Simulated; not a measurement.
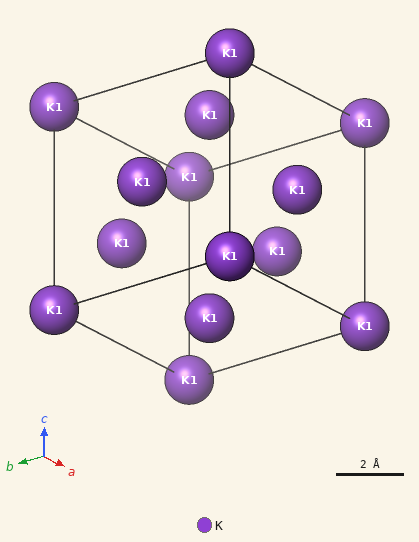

Fig. 1: The starting structure (ball-and-stick view of the cell 4 times as large as that of the calculation, set on its symmetry axes, seen at an oblique angle; atoms are numbered from 1 in the order of the input). An atom can appear more than once, as a periodic image.

# K: geometry relaxation

The run: geometry relaxation of K (1 atom in the cell). Method and program: DFT, PBE, PAW with the program's default frozen-core files, scalar-relativistic, no spin polarisation.

The structure was built on a prototype by a generator; it need not be a known phase. It belongs to a series of runs on one base structure; here: cell relaxed at zero pressure. Figures and captions count atoms from 1; the log counts them from 0 in places.

**Input**
```yaml
crystal:
  lattice:
    - [0.0, 3.3283447602, 3.3283447602]
    - [3.3283447602, 0.0, 3.3283447602]
    - [3.3283447602, 3.3283447602, 0.0]
  atoms:
    - { symbol: K, position: [0.0, 0.0, 0.0] }
kpoints:
  mp_grid: { grid: [10, 10, 10] }
scf:
  occupations: { method: fermi_dirac, width: 0.05 }
hamiltonian:
  xc: pbe
  pseudopotentials: { kind: paw }
output:
  forces: true
  stress: true
relax:
  f_tol: 0.005
  max_steps: 40
  cell: {}
```

Run on 1 thread of Arm Neoverse V2, 112 GiB of memory available, shared host.

Launch command:
```bash
dft run input.yaml --threads 1 --pin off --max-ram 3584MiB --backend cpu --events-out ev --progress --plain --runs-dir out
```

**The program's output**
```
Engine: dft, aarch64-unknown-linux-gnu
Pseudopotentials: kind: paw
Pseudopotential: K, paw, valence charge 9, recommended cutoff 420 eV (normal), K.paw
Functional definition: PBE
  parameter kappa = 0.804
  parameter beta = 0.06672455060314922
  exchange = pbe_x(kappa = kappa, mu = beta*pi^2/3)
  correlation = pbe_c(beta = beta)
Crystal: 1 atoms, lattice volume = 73.742 Å³
Basis set: ecut = 420 eV, 1459 PW (Γ), exchange–correlation on 64×64×64 points (8 copies of the dense FFT grid, shifted against one another)
Bands: 9, of which v1, the nominal top of the filled ones, is band 5 counted from 1 (4 counted from 0)
Symmetry: 48 space group operations
Space group: Fm-3m (ITA 225), of the structure as read, at distance tolerance 4.2e-5 Å
k-points: 47 of 1000
Non-local potential: K, projectors of the file, l = 0: 3, l = 1: 2, l = 2: 2
PAW form: soft (Blöchl's): semilocal exchange-correlation on the pseudo side does not see the compensation charge
PAW one-centre angular grid: K, 110 points (default); XC on 64 Gauss nodes
Initial density: superposition of atomic densities (neutral atoms: chi_scale 0, normalization atom), corrected by the library's trained network
Initial wavefunctions: pseudopotential atomic-orbital guess
Functional: x = pbe(κ = 0.804, μ = 0.2195149727645171), c = pbe(β = 0.06672455060314922)
SCF iter   1: F=—  HF=-1537.788001 eV  |F-HF|=—  |Δ(HF+E_count)|=         —  Δρ=3.19e-4  dr2=8.67e-5  ethr=1.77e-3  ⟨swp⟩=5.2  Hψ=3136  notcnv=0
preconditioner: auto → none  [insulator: Δε(μ)=0.143 eV  Ē_g=3.998 eV  σ=0.050 eV  W_gap=0.52  n_scr=14 (ndim 8)  ℏωp=4.3 eV  f_vac=0.000  D(μ)=0.88/eV (n_scr^D=0)  ε∞_Penn≈2.2]
SCF iter   2: F=—  HF=-1537.787671 eV  |F-HF|=—  |Δ(HF+E_count)|=   3.30e-4  Δρ=1.86e-4  dr2=3.55e-5  ethr=9.63e-7  ⟨swp⟩=2.0  Hψ=1017  notcnv=0
SCF iter   3: F=—  HF=-1537.787726 eV  |F-HF|=—  |Δ(HF+E_count)|=   5.53e-5  Δρ=2.45e-4  dr2=3.88e-5  ethr=3.95e-7  ⟨swp⟩=2.0  Hψ=643  notcnv=0
SCF iter   4: F=—  HF=-1537.787709 eV  |F-HF|=—  |Δ(HF+E_count)|=   1.73e-5  Δρ=8.42e-5  dr2=4.54e-6  ethr=3.95e-7  ⟨swp⟩=2.6  Hψ=640  notcnv=0
SCF iter   5: F=—  HF=-1537.787707 eV  |F-HF|=—  |Δ(HF+E_count)|=   1.72e-6  Δρ=3.00e-5  dr2=5.50e-7  ethr=5.05e-8  ⟨swp⟩=2.0  Hψ=636  notcnv=0
SCF iter   6: F=-1537.787707 eV  HF=-1537.787707 eV  |F-HF|=7.95e-8  |Δ(HF+E_count)|=   2.18e-7  Δρ=1.21e-5  dr2=9.14e-8  ethr=1.11e-9  ⟨swp⟩=2.3  Hψ=1445  notcnv=0
SCF 1 converged in 6 iterations: F = -1537.787707 eV  dr2 = 9.14e-8
  greatest PAW one-centre occupation: 0.988 electrons in one spin orbital (limit 2), on the K atom at site 0 (counted from 0), in its partial waves of l = 0
relax step   1: F+E_penalty+E_count = -1537.78770706 eV  Δ(F+E_penalty+E_count) = +0.000e0 eV  max|allowed force component| = 0.000e0 eV/Å  Δτ_max = 0.0000 Å  P = +0.013 GPa  Ω = 73.742 Å³  (6 SCF iters, dr2 threshold 1.00e-7 eV, accepted)
Initial density: handed on by an earlier stage of this run
Initial wavefunctions: pseudopotential atomic-orbital guess (no wavefunctions were taken with the density)
iter 1 solved again at ethr=1.75e-7 eV; its pass at ethr=3.10e-3 eV (dr2=1.57e-5 eV) is discarded
SCF iter   1: F=—  HF=-1537.787707 eV  |F-HF|=—  |Δ(HF+E_count)|=         —  Δρ=1.20e-5  dr2=8.90e-8  ethr=1.75e-7  ⟨swp⟩=3.3  Hψ=4438  notcnv=0
preconditioner: auto → none  [insulator: Δε(μ)=0.143 eV  Ē_g=4.001 eV  σ=0.050 eV  W_gap=0.52  n_scr=14 (ndim 8)  ℏωp=4.3 eV  f_vac=0.000  D(μ)=0.88/eV (n_scr^D=0)  ε∞_Penn≈2.2]
SCF iter   2: F=—  HF=-1537.787707 eV  |F-HF|=—  |Δ(HF+E_count)|=   3.73e-7  Δρ=1.65e-6  dr2=1.71e-9  ethr=9.89e-10  ⟨swp⟩=2.0  Hψ=619  notcnv=0
SCF iter   3: F=—  HF=-1537.787707 eV  |F-HF|=—  |Δ(HF+E_count)|=  7.30e-10  Δρ=1.89e-7  dr2=2.87e-11  ethr=1.90e-11  ⟨swp⟩=2.0  Hψ=618  notcnv=0
SCF iter   4: F=-1537.787707 eV  HF=-1537.787707 eV  |F-HF|=6.82e-13  |Δ(HF+E_count)|=  5.96e-11  Δρ=2.88e-8  dr2=2.48e-13  ethr=1.00e-12  ⟨swp⟩=5.2  Hψ=1423  notcnv=0
SCF 2 converged in 4 iterations: F = -1537.787707 eV  dr2 = 2.48e-13
relax step   2: F+E_penalty+E_count = -1537.78770709 eV  Δ(F+E_penalty+E_count) = -3.378e-8 eV  max|allowed force component| = 0.000e0 eV/Å  Δτ_max = 0.0000 Å  P = +0.013 GPa  Ω = 73.742 Å³  stress off target by 1.31e-2 GPa  SCF on the basis re-selected at this cell (its energy is not comparable with the rows above)  (4 SCF iters)
```

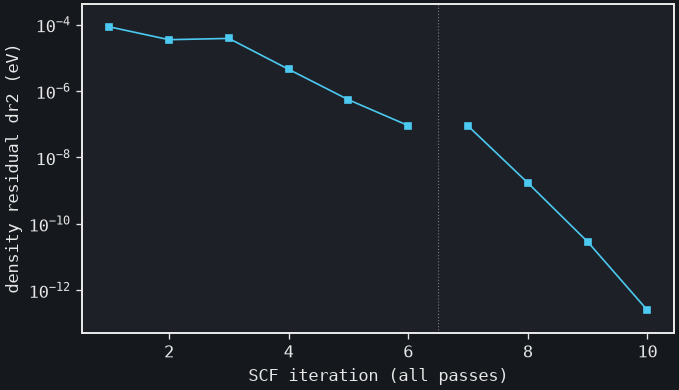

Fig. 2: Convergence of the self-consistent field: density residual dr2 against the SCF iteration. The dotted lines part the SCF passes of the relaxation: geometry steps, rejected trials and re-solves on a re-selected basis. The passes take 6 and 4 iterations.

```
basis re-selected at this cell: Δ(F+E_penalty+E_count) = -3.378e-8 eV, ΔP = -0.000 GPa vs the last step (what re-selecting the basis moved, of the pressure what is left beyond the Pulay correction that the steps carried, after the strain that the cell walked since its last selection, with what the two solves' SCF thresholds leave and, on support functions, any second-order correction that the steps lacked; it is no measure of the basis error at this ecutwfc). This SCF's stress stands 1.31e-2 GPa from its target on what of the cell is left free (relax.cell.stress_tol is 5.00e-2 GPa) and its largest allowed force component is 0.00e0 eV/Å (relax.f_tol is 5.00e-3 eV/Å): within both
SCF converged after 4 iterations
Free energy (F): -1537.787707 eV
Harris-Foulkes:  -1537.787707 eV  (|F-HF|=6.82e-13)
Internal energy: -1537.780778 eV  (E = F + TS)
E sigma→0 (E₀):  -1537.784242 eV
Entropy (-TS):   -0.006930 eV (-6.930 meV/atom)
Fermi energy:    1.717802 eV
--- Per-component energies (eV) ---
  E_band       = -142.935811
  E_kinetic    = 252.216163
  E_local      = -755.143968  (includes V_loc(G=0)·N_el)
  E_nonlocal   = 12.935844
  E_hartree    = 269.503585
  E_xc         = -133.769320
  E_vxc        = -163.054595  (∫ρ·V_xc dr)
  E_paw        = -781.848084  (= ΣΔE_a)
  E_vpaw       = -28.896414  (= ΣTr[D̂ρ^β])
  E_aug_tail   = -0.000003  (compensation charges beyond the density's cutoff)
  E_ewald      = -401.674995
  E_smearing   = -0.006930  (= −TS)
  E_closure    = 0.000000  (closes the sum)
  Σ components = -1537.787707   (vs F -1537.787707, Δ=0.00e0)
--- Forces (eV/Å), atoms counted from 1 ---
  atom   1  K     -0.00000000    -0.00000000     0.00000000
  max |Σ_I F_I| component: 1.59e-32 eV/Å
--- Stress (GPa, compression-positive) ---
        0.013141      -0.000000       0.000000
       -0.000000       0.013141      -0.000000
       -0.000000       0.000000       0.013141
  P = ⅓ Tr σ = 0.0131 GPa (0.131 kbar)
--- Relaxed structure (1 steps of the walk, 1 accepted, 1 SCFs on fresh bases) ---
  F+E_penalty+E_count = -1537.78770709 eV   max|allowed force component| = 0.000e0 eV/Å   (the final SCF, on the basis selected at the relaxed cell)
  cell:  # Å, volume = 73.7420 Å³
    - [0.0, 3.3283447602, 3.3283447602]
    - [3.3283447602, 0.0, 3.3283447602]
    - [3.3283447602, 3.3283447602, 0.0]
  atoms:
    - { symbol: K, position: [0.0, 0.0, 0.0] }
```

**Trajectory as extended XYZ (Å, eV, eV/Å), 2 frames, from step=1 to step=2**
```
1
Lattice="0.0000 3.3283 3.3283 3.3283 0.0000 3.3283 3.3283 3.3283 0.0000" Properties=species:S:1:pos:R:3:forces:R:3 step=1 energy=-1537.78771 pressure_GPa=0.01
K     0.0000    0.0000    0.0000    0.0000   0.0000   0.0000
1
Lattice="0.0000 3.3283 3.3283 3.3283 0.0000 3.3283 3.3283 3.3283 0.0000" Properties=species:S:1:pos:R:3:forces:R:3 step=2 energy=-1537.78771 pressure_GPa=0.01
K     0.0000    0.0000    0.0000    0.0000   0.0000   0.0000
```

**Summary**

- outcome: converged
- space group (tolerance 0.01 Å): Fm-3m (225)
- electrons treated: 9
- free energy: −1537.7877 eV
- Fermi energy: 1.718 eV
- pressure: 0.01 GPa
- final volume: 73.74 Å³
- largest force (length of the vector) at the end: under 0.001 eV/Å
- final cell: a = 4.707 Å, b = 4.707 Å, c = 4.707 Å, α = 60.00°, β = 60.00°, γ = 60.00°
- wall time: 2.9 s
- peak memory: 0.31 GiB
